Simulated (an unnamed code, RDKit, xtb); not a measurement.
**Isomers of C6H8N2, a sample narrowed down**

Which of a sample of isomers of C6H8N2 is the most stable in the gas at 298.15 K, and what are its properties? The sample is small against all isomers, and the most stable one of this formula need not be in it.

The funnel: GFN2-xTB relaxations, single points with a density functional, relaxations at r2SCAN-D4/def2-SVP, harmonic vibrations (at GFN2-xTB), and a last energy at a higher level. All values are calculated.

## Step 1: Possible bonding patterns

Isomers were taken from a list of plausible structures; this is a sample, not all of them. That gives 4 candidates.

```csv
label,SMILES,spin
c165,CC1=NCC(=N)C=C1,singlet
c377,C=C1C=CC(N)=CN1,singlet
c662,Cc1ccc(N)cn1,singlet
c918,C=C1C=CC(=N)CN1,singlet
```

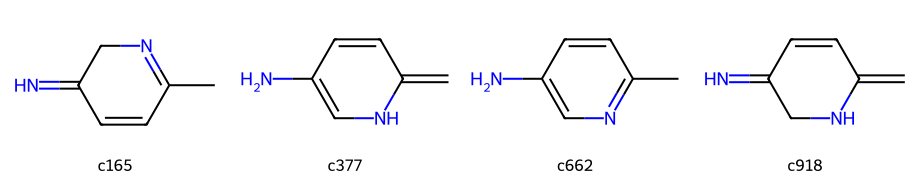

Structural formulas of the candidates.

Candidates are built by distance geometry, with a force field where one applies, in up to four conformers (letters a to d).

## Step 2: Cheap relaxation of all starts

All 5 starts are relaxed the same way. One of them, c377a (taken from a list of tautomers, embedded by distance geometry and MMFF94), in full:

The input, start.xyz:

```xyz
16
c377a
C     -1.042699    -2.348917    -2.134607
C     -0.632415    -1.347188    -1.339366
C     -1.557829    -0.406399    -0.697185
C     -1.114859     0.548605     0.137443
C      0.302271     0.783278     0.379421
C      1.117993    -0.091373    -0.275526
N      0.682730     1.825223     1.160479
N      0.667461    -1.084273    -1.104958
H     -0.335371    -3.003172    -2.642861
H     -2.108019    -2.463589    -2.363901
H     -2.655691    -0.594572    -0.818041
H     -1.842532     1.217177     0.626799
H      0.049730     2.645122     1.077061
H      1.673893     2.086086     1.040972
H      2.223142    -0.008843    -0.157240
H      1.437312    -1.678816    -1.531485
```

On the command line:

```console
$ xtb start.xyz --gfn 2 --opt
```

Standard output, cut to the lines that bear on the results:

```text
* xtb version 6.7.1
[...]
          :  # basis functions                  40          :
[...]
          :  # electrons                        42          :
[...]
          :  Hamiltonian                  GFN2-xTB          :
[...]
          :  net charge                          0          :
          :  unpaired electrons                  0          :
[...]
   *** convergence criteria satisfied after 12 iterations ***
[...]
   *** GEOMETRY OPTIMIZATION CONVERGED AFTER 8 ITERATIONS ***
[...]
   *** convergence criteria satisfied after 3 iterations ***
[...]
         ::                     SUMMARY                     ::
         :::::::::::::::::::::::::::::::::::::::::::::::::::::
         :: total energy             -22.721113750117 Eh    ::
         :: gradient norm              0.000574354015 Eh/a0 ::
         :: HOMO-LUMO gap              2.105224373224 eV    ::
         ::.................................................::
         :: SCC energy               -23.105730007050 Eh    ::
         :: -> isotropic ES            0.016155623020 Eh    ::
         :: -> anisotropic ES          0.006906292844 Eh    ::
         :: -> anisotropic XC          0.013934457880 Eh    ::
         :: -> dispersion             -0.011994745359 Eh    ::
         :: repulsion energy           0.384616256934 Eh    ::
         :: add. restraining           0.000000000000 Eh    ::
         :: total charge               0.000000000000 e     ::
         :::::::::::::::::::::::::::::::::::::::::::::::::::::
[...]
        21        2.0000           -0.3093822              -8.4187 (HOMO)
        22                         -0.2320167              -6.3135 (LUMO)
[...]
          | TOTAL ENERGY              -22.721113750117 Eh   |
          | GRADIENT NORM               0.000574354015 Eh/α |
          | HOMO-LUMO GAP               2.105224373224 eV   |
           -------------------------------------------------
[...]
```

## Step 3: The minima found

5 of the 5 relaxations converged; the search merged 1 into others by its test of bonds and energy. 4 distinct structures remain:

```csv
label,start,SMILES after,spin,energy (kcal/mol)
c662a,drawn,Cc1ccc(N)cn1,singlet,0.0
c377a,drawn,C=C1C=CC(N)=CN1,singlet,24.6
c165a,drawn,CC1=NCC(=N)C=C1,singlet,28.0
c918b,drawn,C=C1C=CC(=N)CN1,singlet,34.5
```

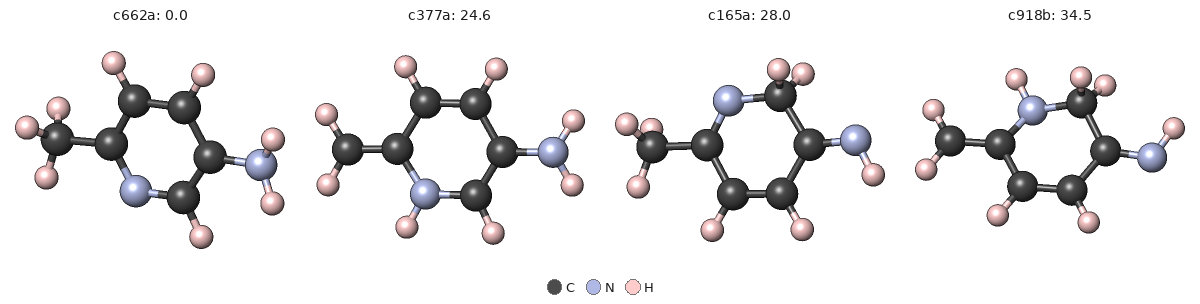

The 4 lowest minima that did not fall apart, with their GFN2-xTB energies in kcal/mol.

## Step 4: Single points on the low minima

A choice of the minima (the low ones first, few conformers of a pattern, up to a cap) and the lowest that fell apart get a single point at r2SCAN-D4/def2-SVP on the tight-binding geometry, and one at HF/STO-3G for comparison. Some singlets are also tried as triplets at the same geometry (label ending in t). The first, c662a:

The input, input.yaml:

```yaml
crystal:
  periodic: [false, false, false]
  atoms:
    - {symbol: C, position_ang: [-1.864965, -1.164409, -2.481697]}
    - {symbol: C, position_ang: [-0.931203, -0.634570, -1.436990]}
    - {symbol: C, position_ang: [-1.185511, -0.805933, -0.077556]}
    - {symbol: C, position_ang: [-0.292733, -0.303536, 0.846882]}
    - {symbol: C, position_ang: [0.846072, 0.369671, 0.398762]}
    - {symbol: C, position_ang: [1.004151, 0.486286, -0.984622]}
    - {symbol: N, position_ang: [1.732567, 0.955914, 1.277288]}
    - {symbol: "N", position_ang: [0.150516, 0.002839, -1.863581]}
    - {symbol: H, position_ang: [-1.989768, -2.240683, -2.371728]}
    - {symbol: H, position_ang: [-1.462203, -0.949548, -3.466907]}
    - {symbol: H, position_ang: [-2.844728, -0.698938, -2.387685]}
    - {symbol: H, position_ang: [-2.072106, -1.330808, 0.246474]}
    - {symbol: H, position_ang: [-0.463884, -0.424550, 1.908072]}
    - {symbol: H, position_ang: [1.733603, 0.597198, 2.218700]}
    - {symbol: H, position_ang: [2.645252, 1.170114, 0.909396]}
    - {symbol: H, position_ang: [1.866810, 0.995871, -1.397011]}
basis:
  gaussian:
    orbitals: def2-SVP
hamiltonian:
  xc: {name: r2SCAN}
  dispersion: d4
scf:
  lower_state_search: "off"
output: {orbitals: {seedname: orbitals}}
```

On the command line:

```console
$ dft run input.yaml --threads 2 --pin off --max-ram 5220MiB --events-out events.jsonl --progress --plain --runs-dir runs
```

Standard output, cut to the lines that bear on the results:

```text
Warning: RAYON_NUM_THREADS=2 ignored (pool sized by the plan → 2); use --threads N
Functional definition: r2SCAN
  name "r2SCAN"
[...]
1756 factors; their error is unknown
[...]
mean field -9320.14919399 eV, -342.5091654552 hartree, gradient 4.9e-6 eV, S^2 0.000000; 0 other end points of the search recorded, 0 dependent functions left out
reference -9320.14920512 eV, -342.5091658641 hartree; 29, 29 occupied and 123, 123 virtual orbitals, 1756 factors
Total energy: -9320.25904471 eV, -342.5132023946 hartree
Checks for a lower state left out: stability, starts, cluster_reference, orbital_swaps, neighbouring_geometries, increment
```

It took 3.9 s on 2 threads of Arm Neoverse V2, shared host; peak memory 0.2 GiB.

Relative energies in kcal/mol, each column from its lowest structure that stays in one piece:

```csv
label,SMILES,spin,GFN2-xTB,HF/STO-3G,r2SCAN-D4/def2-SVP
c662a,Cc1ccc(N)cn1,singlet,0.0,0.0,0.0
c377a,C=C1C=CC(N)=CN1,singlet,24.6,43.8,27.0
c165a,CC1=NCC(=N)C=C1,singlet,28.0,30.7,32.8
c918b,C=C1C=CC(=N)CN1,singlet,34.5,44.3,33.7
c377at,C=C1C=CC(N)=CN1,triplet,–,–,66.6
c662at,Cc1ccc(N)cn1,triplet,–,–,82.0
c165at,CC1=NCC(=N)C=C1,triplet,–,–,88.7
```

## Step 5: Refinement at r2SCAN-D4/def2-SVP

3 candidates are relaxed at r2SCAN-D4/def2-SVP (chosen among the lowest in one piece). The first, c662a:

Edit input.yaml of step 4 so:

```diff
@@ -20,9 +20,5 @@
 basis:
-  gaussian:
-    orbitals: def2-SVP
-hamiltonian:
-  xc: {name: r2SCAN}
-  dispersion: d4
-scf:
-  lower_state_search: "off"
-output: {orbitals: {seedname: orbitals}}
+  gaussian: {orbitals: def2-SVP}
+hamiltonian: {xc: {name: r2SCAN}, dispersion: d4}
+scf: {lower_state_search: off}
+relax: {f_tol: 0.006}
```

On the command line:

```console
$ dft run input.yaml --threads 2 --pin off --max-ram 5220MiB --events-out events.jsonl --progress --plain --runs-dir runs
```

Standard output:

```text
Warning: RAYON_NUM_THREADS=2 ignored (pool sized by the plan → 2); use --threads N
The last accepted step is kept in runs//last_step.txt (removed where the run ends without a failure and the disk answers)
[... 2 set-up lines as earlier in the session ...]
  parameter k0 = 0.174
  parameter k1 = 0.065
  parameter a1 = 4.9479
  exchange = r2scan_x(k0 = k0, k1 = k1, a1 = a1)
  correlation = r2scan_c
these checks for a lower state are left out or cut short: stability, starts, cluster_reference, orbital_swaps, neighbouring_geometries, increment
1756 factors; their error is unknown
mean field evaluation 1: about -9308.4730 eV, gradient 6.9e1 eV
mean field evaluation 2: about -9304.6217 eV, gradient 8.0e1 eV
mean field evaluation 4: about -9320.1715 eV, gradient 5.8e0 eV
mean field evaluation 8: about -9320.2595 eV, gradient 1.7e-1 eV
mean field evaluation 16: about -9320.1492 eV, gradient 1.4e-3 eV
mean field -9320.14919143 eV, -342.5091653612 hartree, gradient 2.9e-6 eV, S^2 0.000000; 0 other end points of the search recorded, 0 dependent functions left out
the calculation of the forces begins
reference -9320.14920256 eV, -342.5091657702 hartree; 29, 29 occupied and 123, 123 virtual orbitals, 1756 factors
relax step   1: F+E_penalty+E_count = -9320.25903102 eV  Δ(F+E_penalty+E_count) = +0.000e0 eV  max|allowed force component| = 5.882e-1 eV/Å  Δτ_max = 0.0000 Å  (21 SCF iters, accepted)
these checks for a lower state are left out or cut short: stability, starts, cluster_reference, orbital_swaps, neighbouring_geometries, increment
1756 factors; their error is unknown
mean field evaluation 32: about -9320.2034 eV, gradient 2.4e-6 eV
mean field -9320.20344630 eV, -342.5111591908 hartree, gradient 3.0e-6 eV, S^2 0.000000; 0 other end points of the search recorded, 0 dependent functions left out
the calculation of the forces begins
reference -9320.20345749 eV, -342.5111596020 hartree; 29, 29 occupied and 123, 123 virtual orbitals, 1756 factors
relax step   2: F+E_penalty+E_count = -9320.31277135 eV  Δ(F+E_penalty+E_count) = -5.374e-2 eV  max|allowed force component| = 1.672e-1 eV/Å  Δτ_max = 0.0351 Å  (21 SCF iters, accepted)
these checks for a lower state are left out or cut short: stability, starts, cluster_reference, orbital_swaps, neighbouring_geometries, increment
1756 factors; their error is unknown
mean field -9320.20797744 eV, -342.5113257071 hartree, gradient 3.1e-6 eV, S^2 0.000000; 0 other end points of the search recorded, 0 dependent functions left out
the calculation of the forces begins
reference -9320.20798865 eV, -342.5113261190 hartree; 29, 29 occupied and 123, 123 virtual orbitals, 1756 factors
relax step   3: F+E_penalty+E_count = -9320.31714094 eV  Δ(F+E_penalty+E_count) = -4.370e-3 eV  max|allowed force component| = 4.887e-2 eV/Å  Δτ_max = 0.0122 Å  (22 SCF iters, accepted)
[... from here on, the SCF cycles and remarks between the steps are left out ...]
relax step   4: F+E_penalty+E_count = -9320.31747098 eV  Δ(F+E_penalty+E_count) = -3.300e-4 eV  max|allowed force component| = 2.731e-2 eV/Å  Δτ_max = 0.0165 Å  (22 SCF iters, accepted)
relax step   5: F+E_penalty+E_count = -9320.31762677 eV  Δ(F+E_penalty+E_count) = -1.558e-4 eV  max|allowed force component| = 2.588e-2 eV/Å  Δτ_max = 0.0077 Å  (22 SCF iters, accepted)
relax step   6: F+E_penalty+E_count = -9320.31765378 eV  Δ(F+E_penalty+E_count) = -2.701e-5 eV  max|allowed force component| = 7.475e-3 eV/Å  Δτ_max = 0.0064 Å  (22 SCF iters, accepted)
relax step   7: F+E_penalty+E_count = -9320.31766785 eV  Δ(F+E_penalty+E_count) = -1.406e-5 eV  max|allowed force component| = 1.459e-2 eV/Å  Δτ_max = 0.0058 Å  (22 SCF iters, accepted)
relax step   8: F+E_penalty+E_count = -9320.31770192 eV  Δ(F+E_penalty+E_count) = -3.408e-5 eV  max|allowed force component| = 2.238e-2 eV/Å  Δτ_max = 0.0171 Å  (21 SCF iters, accepted)
relax step   9: F+E_penalty+E_count = -9320.31759062 eV  Δ(F+E_penalty+E_count) = +1.113e-4 eV  max|allowed force component| = 7.838e-2 eV/Å  Δτ_max = 0.0569 Å  (19 SCF iters, rejected (line search))
relax step  10: F+E_penalty+E_count = -9320.31777887 eV  Δ(F+E_penalty+E_count) = -7.695e-5 eV  max|allowed force component| = 2.396e-2 eV/Å  Δτ_max = 0.0276 Å  (21 SCF iters, accepted)
relax step  11: F+E_penalty+E_count = -9320.31771509 eV  Δ(F+E_penalty+E_count) = +6.378e-5 eV  max|allowed force component| = 8.315e-2 eV/Å  Δτ_max = 0.0456 Å  (19 SCF iters, rejected (line search))
relax step  12: F+E_penalty+E_count = -9320.31786274 eV  Δ(F+E_penalty+E_count) = -8.387e-5 eV  max|allowed force component| = 3.479e-2 eV/Å  Δτ_max = 0.0218 Å  (21 SCF iters, accepted)
relax step  13: F+E_penalty+E_count = -9320.31746206 eV  Δ(F+E_penalty+E_count) = +4.007e-4 eV  max|allowed force component| = 8.035e-2 eV/Å  Δτ_max = 0.0488 Å  (19 SCF iters, rejected (line search))
relax step  14: F+E_penalty+E_count = -9320.31800676 eV  Δ(F+E_penalty+E_count) = -1.440e-4 eV  max|allowed force component| = 3.638e-2 eV/Å  Δτ_max = 0.0237 Å  (21 SCF iters, accepted)
relax step  15: F+E_penalty+E_count = -9320.31808675 eV  Δ(F+E_penalty+E_count) = -7.999e-5 eV  max|allowed force component| = 4.307e-2 eV/Å  Δτ_max = 0.0244 Å  (21 SCF iters, accepted)
relax step  16: F+E_penalty+E_count = -9320.31826460 eV  Δ(F+E_penalty+E_count) = -1.779e-4 eV  max|allowed force component| = 7.154e-2 eV/Å  Δτ_max = 0.0337 Å  (21 SCF iters, accepted)
relax step  17: F+E_penalty+E_count = -9320.31837876 eV  Δ(F+E_penalty+E_count) = -1.142e-4 eV  max|allowed force component| = 6.575e-2 eV/Å  Δτ_max = 0.0073 Å  (22 SCF iters, accepted)
relax step  18: F+E_penalty+E_count = -9320.31883301 eV  Δ(F+E_penalty+E_count) = -4.543e-4 eV  max|allowed force component| = 5.207e-2 eV/Å  Δτ_max = 0.0441 Å  (20 SCF iters, accepted)
relax step  19: F+E_penalty+E_count = -9320.31858344 eV  Δ(F+E_penalty+E_count) = +2.496e-4 eV  max|allowed force component| = 1.586e-1 eV/Å  Δτ_max = 0.0914 Å  (20 SCF iters, rejected (line search))
relax step  20: F+E_penalty+E_count = -9320.31095998 eV  Δ(F+E_penalty+E_count) = +7.873e-3 eV  max|allowed force component| = 3.276e-1 eV/Å  Δτ_max = 0.0457 Å  (20 SCF iters, rejected (line search))
relax step  21: F+E_penalty+E_count = -9320.31920417 eV  Δ(F+E_penalty+E_count) = -3.712e-4 eV  max|allowed force component| = 1.896e-2 eV/Å  Δτ_max = 0.0229 Å  (21 SCF iters, accepted)
relax step  22: F+E_penalty+E_count = -9320.31984957 eV  Δ(F+E_penalty+E_count) = -6.454e-4 eV  max|allowed force component| = 3.582e-2 eV/Å  Δτ_max = 0.0618 Å  (20 SCF iters, accepted)
relax step  23: F+E_penalty+E_count = -9320.31988772 eV  Δ(F+E_penalty+E_count) = -3.815e-5 eV  max|allowed force component| = 1.234e-1 eV/Å  Δτ_max = 0.0927 Å  (20 SCF iters, accepted)
relax step  24: F+E_penalty+E_count = -9320.32091645 eV  Δ(F+E_penalty+E_count) = -1.029e-3 eV  max|allowed force component| = 4.291e-2 eV/Å  Δτ_max = 0.0063 Å  (22 SCF iters, accepted)
relax step  25: F+E_penalty+E_count = -9320.32040266 eV  Δ(F+E_penalty+E_count) = +5.138e-4 eV  max|allowed force component| = 7.557e-2 eV/Å  Δτ_max = 0.0246 Å  (21 SCF iters, rejected (line search))
relax step  26: F+E_penalty+E_count = -9320.32128174 eV  Δ(F+E_penalty+E_count) = -3.653e-4 eV  max|allowed force component| = 4.423e-2 eV/Å  Δτ_max = 0.0120 Å  (22 SCF iters, accepted)
relax step  27: F+E_penalty+E_count = -9320.32216360 eV  Δ(F+E_penalty+E_count) = -8.819e-4 eV  max|allowed force component| = 9.805e-3 eV/Å  Δτ_max = 0.0490 Å  (20 SCF iters, accepted)
relax step  28: F+E_penalty+E_count = -9320.31762635 eV  Δ(F+E_penalty+E_count) = +4.537e-3 eV  max|allowed force component| = 2.929e-1 eV/Å  Δτ_max = 0.1473 Å  (19 SCF iters, rejected (line search))
relax step  29: F+E_penalty+E_count = -9320.32060142 eV  Δ(F+E_penalty+E_count) = +1.562e-3 eV  max|allowed force component| = 1.378e-1 eV/Å  Δτ_max = 0.0575 Å  (20 SCF iters, rejected (line search))
relax step  30: F+E_penalty+E_count = -9320.32257931 eV  Δ(F+E_penalty+E_count) = -4.157e-4 eV  max|allowed force component| = 1.341e-2 eV/Å  Δτ_max = 0.0281 Å  (21 SCF iters, accepted)
relax step  31: F+E_penalty+E_count = -9320.32321125 eV  Δ(F+E_penalty+E_count) = -6.319e-4 eV  max|allowed force component| = 7.199e-2 eV/Å  Δτ_max = 0.0731 Å  (20 SCF iters, accepted)
relax step  32: F+E_penalty+E_count = -9320.32283225 eV  Δ(F+E_penalty+E_count) = +3.790e-4 eV  max|allowed force component| = 8.233e-2 eV/Å  Δτ_max = 0.0319 Å  (21 SCF iters, rejected (line search))
relax step  33: F+E_penalty+E_count = -9320.32382222 eV  Δ(F+E_penalty+E_count) = -6.110e-4 eV  max|allowed force component| = 2.514e-2 eV/Å  Δτ_max = 0.0155 Å  (22 SCF iters, accepted)
relax step  34: F+E_penalty+E_count = -9320.32446286 eV  Δ(F+E_penalty+E_count) = -6.406e-4 eV  max|allowed force component| = 3.912e-2 eV/Å  Δτ_max = 0.0549 Å  (20 SCF iters, accepted)
relax step  35: F+E_penalty+E_count = -9320.32435278 eV  Δ(F+E_penalty+E_count) = +1.101e-4 eV  max|allowed force component| = 1.297e-1 eV/Å  Δτ_max = 0.0835 Å  (20 SCF iters, rejected (line search))
relax step  36: F+E_penalty+E_count = -9320.32032516 eV  Δ(F+E_penalty+E_count) = +4.138e-3 eV  max|allowed force component| = 1.898e-1 eV/Å  Δτ_max = 0.0418 Å  (19 SCF iters, rejected (line search))
relax step  37: F+E_penalty+E_count = -9320.32489024 eV  Δ(F+E_penalty+E_count) = -4.274e-4 eV  max|allowed force component| = 1.598e-2 eV/Å  Δτ_max = 0.0209 Å  (21 SCF iters, accepted)
relax step  38: F+E_penalty+E_count = -9320.32538761 eV  Δ(F+E_penalty+E_count) = -4.974e-4 eV  max|allowed force component| = 1.829e-2 eV/Å  Δτ_max = 0.0415 Å  (21 SCF iters, accepted)
relax step  39: F+E_penalty+E_count = -9320.32574800 eV  Δ(F+E_penalty+E_count) = -3.604e-4 eV  max|allowed force component| = 6.053e-2 eV/Å  Δτ_max = 0.0628 Å  (20 SCF iters, accepted)
relax step  40: F+E_penalty+E_count = -9320.32594845 eV  Δ(F+E_penalty+E_count) = -2.004e-4 eV  max|allowed force component| = 4.567e-2 eV/Å  Δτ_max = 0.0152 Å  (21 SCF iters, accepted)
relax step  41: F+E_penalty+E_count = -9320.32633360 eV  Δ(F+E_penalty+E_count) = -3.852e-4 eV  max|allowed force component| = 1.382e-2 eV/Å  Δτ_max = 0.0213 Å  (21 SCF iters, accepted)
relax step  42: F+E_penalty+E_count = -9320.32656804 eV  Δ(F+E_penalty+E_count) = -2.344e-4 eV  max|allowed force component| = 3.362e-2 eV/Å  Δτ_max = 0.0487 Å  (20 SCF iters, accepted)
relax step  43: F+E_penalty+E_count = -9320.32668773 eV  Δ(F+E_penalty+E_count) = -1.197e-4 eV  max|allowed force component| = 3.261e-2 eV/Å  Δτ_max = 0.0315 Å  (20 SCF iters, accepted)
relax step  44: F+E_penalty+E_count = -9320.32680957 eV  Δ(F+E_penalty+E_count) = -1.218e-4 eV  max|allowed force component| = 1.773e-2 eV/Å  Δτ_max = 0.0203 Å  (20 SCF iters, accepted)
relax step  45: F+E_penalty+E_count = -9320.32685631 eV  Δ(F+E_penalty+E_count) = -4.675e-5 eV  max|allowed force component| = 9.334e-3 eV/Å  Δτ_max = 0.0078 Å  (22 SCF iters, accepted)
relax step  46: F+E_penalty+E_count = -9320.32687675 eV  Δ(F+E_penalty+E_count) = -2.044e-5 eV  max|allowed force component| = 1.026e-2 eV/Å  Δτ_max = 0.0108 Å  (22 SCF iters, accepted)
relax step  47: F+E_penalty+E_count = -9320.32687886 eV  Δ(F+E_penalty+E_count) = -2.114e-6 eV  max|allowed force component| = 1.470e-2 eV/Å  Δτ_max = 0.0256 Å  (21 SCF iters, accepted)
relax step  48: F+E_penalty+E_count = -9320.32689431 eV  Δ(F+E_penalty+E_count) = -1.545e-5 eV  max|allowed force component| = 6.083e-3 eV/Å  Δτ_max = 0.0060 Å  (22 SCF iters, accepted)
these checks for a lower state are left out or cut short: stability, starts, cluster_reference, orbital_swaps, neighbouring_geometries, increment
1756 factors; their error is unknown
mean field -9320.21771995 eV, -342.5116837376 hartree, gradient 3.0e-6 eV, S^2 0.000000; 0 other end points of the search recorded, 0 dependent functions left out
the calculation of the forces begins
reference -9320.21773116 eV, -342.5116841496 hartree; 29, 29 occupied and 123, 123 virtual orbitals, 1756 factors
relax step  49: F+E_penalty+E_count = -9320.32689672 eV  Δ(F+E_penalty+E_count) = -2.413e-6 eV  max|allowed force component| = 4.782e-3 eV/Å  Δτ_max = 0.0015 Å  (22 SCF iters, accepted)
Total energy: -9320.32690793 eV, -342.5156963221 hartree
Atom 0 at    -1.888837    -1.156000    -2.492884 Å, force     0.000407     0.000607    -0.000015 eV/Å
Atom 1 at    -0.954068    -0.632780    -1.438503 Å, force    -0.003833    -0.002421    -0.000493 eV/Å
Atom 2 at    -1.116455    -0.932443    -0.076946 Å, force    -0.001334    -0.001558    -0.004782 eV/Å
Atom 3 at    -0.221735    -0.419656     0.860126 Å, force     0.000039     0.001751    -0.001248 eV/Å
Atom 4 at     0.836751     0.395219     0.423926 Å, force     0.002805    -0.000059     0.004476 eV/Å
Atom 5 at     0.913653     0.633248    -0.966616 Å, force    -0.003393     0.000994    -0.002811 eV/Å
Atom 6 at     1.728675     0.982816     1.302540 Å, force    -0.000191     0.000028    -0.000752 eV/Å
Atom 7 at     0.058969     0.143142    -1.855778 Å, force     0.004507     0.001409     0.002806 eV/Å
Atom 8 at    -2.675843    -1.792154    -2.063409 Å, force    -0.000785     0.000053     0.000624 eV/Å
Atom 9 at    -1.334128    -1.740841    -3.244177 Å, force     0.001012    -0.000030    -0.000099 eV/Å
Atom 10 at    -2.367004    -0.322399    -3.032401 Å, force     0.000255     0.000096     0.000491 eV/Å
Atom 11 at    -1.944005    -1.569469     0.249616 Å, force     0.000597     0.000357     0.002656 eV/Å
Atom 12 at    -0.340674    -0.643967     1.925671 Å, force    -0.000153    -0.000626     0.000141 eV/Å
Atom 13 at     1.841324     0.526809     2.200583 Å, force    -0.000622    -0.000593     0.000378 eV/Å
Atom 14 at     2.608582     1.288683     0.902576 Å, force     0.000164     0.000324    -0.000677 eV/Å
Atom 15 at     1.726666     1.264711    -1.356528 Å, force     0.000524    -0.000333    -0.000695 eV/Å
Dipole moment:     0.269506    -0.112144     0.548834 e Å
Checks for a lower state left out: stability, starts, cluster_reference, orbital_swaps, neighbouring_geometries, increment
```

It took 3.6 min on 2 threads of Arm Neoverse V2, shared host; peak memory 0.2 GiB.

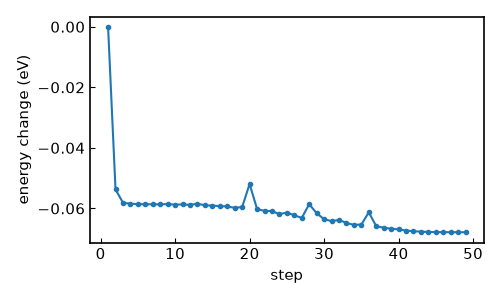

Energy along the run, all evaluated steps.

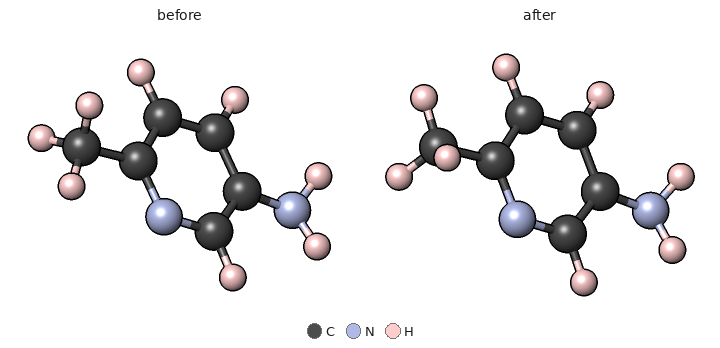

Before and after, at one scale.

After the run. Bond lengths: C1–C2 1.503 Å, C2–C3 1.404 Å, C3–C4 1.393 Å, C4–C5 1.405 Å, C5–C6 1.413 Å, C5–N7 1.383 Å, C2–N8 1.343 Å, C6–N8 1.327 Å, C1–H9 1.099 Å, C1–H10 1.102 Å, C1–H11 1.102 Å, C3–H12 1.094 Å, C4–H13 1.095 Å, N7–H14 1.013 Å, N7–H15 1.014 Å, C6–H16 1.101 Å. Some angles: C1–C2–C3 122.3°, C1–C2–N8 116.9°, C3–C2–N8 120.8°, C2–C3–C4 120.0°, C3–C4–C5 119.2°, C4–C5–C6 116.4°, C4–C5–N7 122.3°, C6–C5–N7 121.2°, C5–C6–N8 124.2°, C2–N8–C6 119.4°.

(Continued in part 2 of 2.)
